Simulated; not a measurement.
# Nudged elastic band of Si16H8O (part 1 of 2)

The run: nudged elastic band of Si16H8O (slab, 25 atoms in the cell). Method and program: DFT PBE-D3(BJ), scalar-relativistic, plane waves, PAW, PAW set soft_1, no spin polarisation.

The run did not end well. The input holds or restrains some coordinates. It belongs to a series of runs on one base structure; here: band between the two ends.

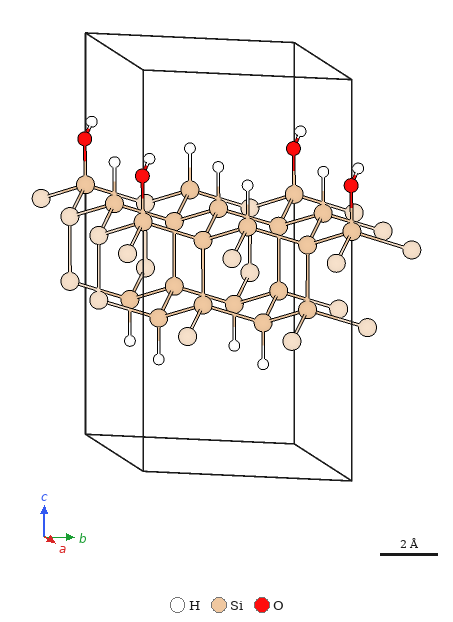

The structure as given in the input (ball-and-stick view of the cell of the calculation, with the vacuum cut short, seen slightly off an axis; neighbours outside the cell are drawn fainter).

## Outcome

| quantity | value |
| --- | --- |
| outcome | not converged |
| hardware | 1 thread of Arm Neoverse V1, 24 GiB of memory available, shared host |
| wall time | 3.3 min |
| peak memory | 1.2 GiB |

## What went wrong

The run did not converge: “did not converge after 100 iterations: dr2 = 2.08e-7 (threshold 1.00e-7), under the density mixer `msr1`, which `scf.mixing.algorithm: auto` chose by the deck's other keys (type `scf.mixing.algorithm: msr1` to keep it) …” Its last values are not results.

## Input file
```yaml
crystal:
  lattice:
    - [7.67918, 0.0, 0.0]
    - [3.83959, 6.650365, 0.0]
    - [0.0, 0.0, 17.868765]
  atoms:
    - { symbol: H, position: [0.1666667, 0.1666667, 0.0559636] }
    - { symbol: H, position: [0.6666667, 0.1666667, 0.0559636] }
    - { symbol: H, position: [0.1666667, 0.6666667, 0.0559636] }
    - { symbol: H, position: [0.6666667, 0.6666667, 0.0559636] }
    - { symbol: Si, position: [0.1666667, 0.1666667, 0.1399089] }
    - { symbol: Si, position: [0.6666667, 0.1666667, 0.1399089] }
    - { symbol: Si, position: [0.1666667, 0.6666667, 0.1399089] }
    - { symbol: Si, position: [0.6666667, 0.6666667, 0.1399089] }
    - { symbol: Si, position: [-0.16657072, 0.33317092, 0.18207784] }
    - { symbol: Si, position: [0.33337228, 0.3333378, 0.18241516] }
    - { symbol: Si, position: [-0.16657999, 0.83343052, 0.1821169] }
    - { symbol: Si, position: [0.33313483, 0.83341857, 0.18254374] }
    - { symbol: Si, position: [-0.16522211, 0.33246689, 0.31310696] }
    - { symbol: Si, position: [0.33354403, 0.33329928, 0.3135539] }
    - { symbol: Si, position: [-0.16529629, 0.83333946, 0.31317025] }
    - { symbol: Si, position: [0.33516175, 0.83255045, 0.31391714] }
    - { symbol: Si, position: [0.00231163, -0.00081854, 0.35663141] }
    - { symbol: Si, position: [0.501559, -9.929e-05, 0.3558504] }
    - { symbol: Si, position: [0.0001005, 0.50023404, 0.35589781] }
    - { symbol: Si, position: [0.50160211, 0.49870882, 0.35578082] }
    - { symbol: H, position: [0.50288014, 0.00026838, 0.44000768] }
    - { symbol: H, position: [-0.00063531, 0.50044045, 0.439977] }
    - { symbol: H, position: [0.50306394, 0.49676174, 0.43996218] }
    - { symbol: O, position: [0.01798304, -0.00872612, 0.45057118] }
    - { symbol: H, position: [-0.10903361, 0.06026031, 0.4771208] }
basis:
  ecutwfc: 420.0
kpoints:
  mp_grid: { grid: [2, 2, 1] }
hamiltonian:
  xc: pbe
  dispersion: d3bj
  pseudopotentials: { kind: paw, paw: { folder: soft_1 } }
scf:
  occupations: { method: gaussian, width: 0.02 }
  lower_state_search: "off"
neb:
  images: 5
  f_tol: 0.05
  initial_path: idpp
  max_iterations: 31
  optimiser: fire
  spring: { min: 2.0, max: 10.0 }
  constraints: [{ sites: [0, 1, 2, 3, 4, 5, 6, 7] }]
  final_atoms:
    - { symbol: H, position: [0.16666666, 0.16666666, 0.05596358] }
    - { symbol: H, position: [0.66666664, 0.16666666, 0.05596358] }
    - { symbol: H, position: [0.16666666, 0.66666663, 0.05596358] }
    - { symbol: H, position: [0.66666664, 0.66666663, 0.05596358] }
    - { symbol: Si, position: [0.16666666, 0.16666666, 0.13990894] }
    - { symbol: Si, position: [0.66666664, 0.16666666, 0.13990894] }
    - { symbol: Si, position: [0.16666666, 0.66666663, 0.13990894] }
    - { symbol: Si, position: [0.66666664, 0.66666663, 0.13990894] }
    - { symbol: Si, position: [-0.16657623, 0.33314645, 0.18212538] }
    - { symbol: Si, position: [0.33333391, 0.33331521, 0.18240789] }
    - { symbol: Si, position: [-0.16659824, 0.83342405, 0.18255989] }
    - { symbol: Si, position: [0.33319711, 0.83339643, 0.18205335] }
    - { symbol: Si, position: [-0.16673883, 0.33205355, 0.31318495] }
    - { symbol: Si, position: [0.33327259, 0.33327222, 0.31354394] }
    - { symbol: Si, position: [-0.16747559, 0.83244948, 0.31395743] }
    - { symbol: Si, position: [0.3323766, 0.8329653, 0.31306226] }
    - { symbol: Si, position: [-0.00082407, -0.00138979, 0.35669225] }
    - { symbol: Si, position: [0.49864981, -0.00018072, 0.35579353] }
    - { symbol: Si, position: [-0.00012709, 0.49863187, 0.35583735] }
    - { symbol: Si, position: [0.50010125, 0.49990608, 0.35588019] }
    - { symbol: H, position: [0.49663488, 0.0001949, 0.43996691] }
    - { symbol: H, position: [0.0003336, 0.49690573, 0.44000027] }
    - { symbol: H, position: [0.50032929, 0.5004929, 0.43995339] }
    - { symbol: O, position: [-0.00845362, 0.98994711, 0.45061745] }
    - { symbol: H, position: [0.05879958, 1.04968327, 0.47727837] }
  order_check: true
```

Run as:
```bash
dft run input.yaml --threads 1 --pin off --max-ram 3072MiB --backend cpu --events-out ev --progress --plain --runs-dir out
```

## What the program printed
```
Warning: neb: disabling space-group detection — the band's intermediate images generally break the endpoint symmetry, so no spatial operation reduces the k-mesh or symmetrises the density, except that a semilocal band can use its path's symmetry ahead of convergence; time reversal is kept, so that k and −k are solved as one point where they differ and the mesh holds both, and exact exchange and, on two spinor components, a DFT+U term hold to it where the run has them: on two components no moment then forms, and a state that bears one, which a typed moment (crystal.atoms[].spin; refused beside efield: under a hybrid functional) reaches, can lie lower, under hf by electronvolts; crystal.symmetry.detect: false (a key that needs symmetry detection or time reversal refuses this as the deck is read) with time_reversal: false beside it drops time reversal too
Warning: between the path's two end points as given, atom 23 moves 7.570 Å, but a periodic copy of its final position lies 0.208 Å from its initial position (atoms with a nearer copy: 2). The path is placed between the positions as given. If the final geometry was wrapped back into the cell, it goes the long way round and its barrier is wrong: give each position of final_atoms that was wrapped, be it another atom's, in the copy that is meant, in a crystal or on a slab the one nearest to the atom's initial position, of atoms alone in their cell the one beside the others as in crystal.atoms, all in one place with crystal.atoms. If the atom really moves that far, or all atoms stand shifted by as much, ignore this warning
Engine: dft, aarch64-unknown-linux-gnu
Pseudopotentials: kind: paw
Pseudopotential: H, paw, valence charge 1, recommended cutoff 420 eV (normal), [file]
Pseudopotential: Si, paw, valence charge 4, recommended cutoff 420 eV (normal), [file]
Pseudopotential: O, paw, valence charge 6, recommended cutoff 420 eV (normal), [file]
Functional definition: PBE
  parameter kappa = 0.804
  parameter beta = 0.06672455060314922
  exchange = pbe_x(kappa = kappa, mu = beta*pi^2/3)
  correlation = pbe_c(beta = beta)
NEB image 0
Crystal: 25 atoms, lattice volume = 912.546 Å³
Basis set: ecut = 420 eV, 17813 PW (Γ), exchange–correlation on 108×108×240 points (8 copies of the dense FFT grid, shifted against one another)
Bands: 64, of which v1, the nominal top of the filled ones, is band 39 counted from 1 (38 counted from 0)
Symmetry: 1 space group operations
k-points: 4
Non-local potential: H, projectors of the file, l = 0: 2, l = 1: 1
Non-local potential: Si, projectors of the file, l = 0: 2, l = 1: 2, l = 2: 1
Non-local potential: O, projectors of the file, l = 0: 2, l = 1: 2, l = 2: 1
PAW form: soft (Blöchl's): semilocal exchange-correlation on the pseudo side does not see the compensation charge
PAW one-centre angular grid: H, 110 points (default); XC on 64 Gauss nodes
PAW one-centre angular grid: Si, 110 points (default); XC on 64 Gauss nodes
PAW one-centre angular grid: O, 110 points (default); XC on 64 Gauss nodes
Initial density: superposition of atomic densities (neutral atoms: chi_scale 0, normalization atom)
Initial wavefunctions: pseudopotential atomic-orbital guess
Functional: x = pbe(κ = 0.804, μ = 0.2195149727645171), c = pbe(β = 0.06672455060314922)
SCF iter   1: F=—  HF=-10875.678897 eV  |F-HF|=—  |Δ(HF+E_count)|=         —  Δρ=4.63e-2  dr2=1.82e1  ethr=3.10e-3  ⟨swp⟩=10.8  Hψ=1723  notcnv=0  defer=31
preconditioner: auto → Resta (q_TF=auto, 1.811 Å⁻¹)  ε∞=2.4  [insulator: Δε(μ)=1.668 eV  Ē_g=9.116 eV  σ=0.020 eV  W_gap=1.00  n_scr=94 (ndim 8)  ℏωp=10.7 eV  f_vac=0.465  D(μ)=0.00/eV (n_scr^D=0)  ε∞_Penn≈2.4  vacuum switching on, ρ_ref=6.0e-3 e/Å³]
SCF iter   2: F=—  HF=-10871.381483 eV  |F-HF|=—  |Δ(HF+E_count)|=    4.30e0  Δρ=2.27e-2  dr2=4.00e0  ethr=3.10e-3  ⟨swp⟩=4.2  Hψ=646  notcnv=0  defer=69
SCF iter   3: F=—  HF=-10870.539856 eV  |F-HF|=—  |Δ(HF+E_count)|=   8.42e-1  Δρ=1.04e-2  dr2=1.06e0  ethr=3.10e-3  ⟨swp⟩=2.8  Hψ=504  notcnv=0  defer=69
SCF iter   4: F=—  HF=-10870.315145 eV  |F-HF|=—  |Δ(HF+E_count)|=   2.25e-1  Δρ=1.58e-3  dr2=3.35e-2  ethr=1.36e-3  ⟨swp⟩=3.0  Hψ=396  notcnv=0  defer=69
SCF iter   5: F=—  HF=-10870.322295 eV  |F-HF|=—  |Δ(HF+E_count)|=   7.15e-3  Δρ=7.13e-4  dr2=1.20e-2  ethr=4.29e-5  ⟨swp⟩=3.8  Hψ=467  notcnv=0  defer=69
SCF iter   6: F=—  HF=-10870.323422 eV  |F-HF|=—  |Δ(HF+E_count)|=   1.13e-3  Δρ=1.87e-4  dr2=3.98e-4  ethr=1.53e-5  ⟨swp⟩=3.5  Hψ=312  notcnv=0  defer=69
SCF iter   7: F=—  HF=-10870.323823 eV  |F-HF|=—  |Δ(HF+E_count)|=   4.02e-4  Δρ=6.07e-5  dr2=6.22e-5  ethr=5.11e-7  ⟨swp⟩=2.0  Hψ=339  notcnv=0  defer=69
SCF iter   8: F=—  HF=-10870.323638 eV  |F-HF|=—  |Δ(HF+E_count)|=   1.86e-4  Δρ=1.84e-5  dr2=3.93e-6  ethr=7.97e-8  ⟨swp⟩=2.0  Hψ=347  notcnv=0  defer=69
SCF iter   9: F=—  HF=-10870.323640 eV  |F-HF|=—  |Δ(HF+E_count)|=   2.62e-6  Δρ=4.49e-6  dr2=2.23e-7  ethr=5.03e-9  ⟨swp⟩=2.0  Hψ=343  notcnv=0  defer=69
SCF iter  10: F=-10870.323640 eV  HF=-10870.323640 eV  |F-HF|=1.39e-8  |Δ(HF+E_count)|=   1.87e-7  Δρ=1.29e-6  dr2=1.85e-8  ethr=1.28e-10  ⟨swp⟩=5.8  Hψ=915  notcnv=0
SCF 1 converged in 10 iterations: F = -10870.323640 eV  dr2 = 1.85e-8
  greatest PAW one-centre occupation: 0.865 electrons in one spin orbital (limit 2), on the O atom at site 23 (counted from 0), in its partial waves of l = 0
NSCF: frozen V_eff on 4 k-points
NEB image 6
```
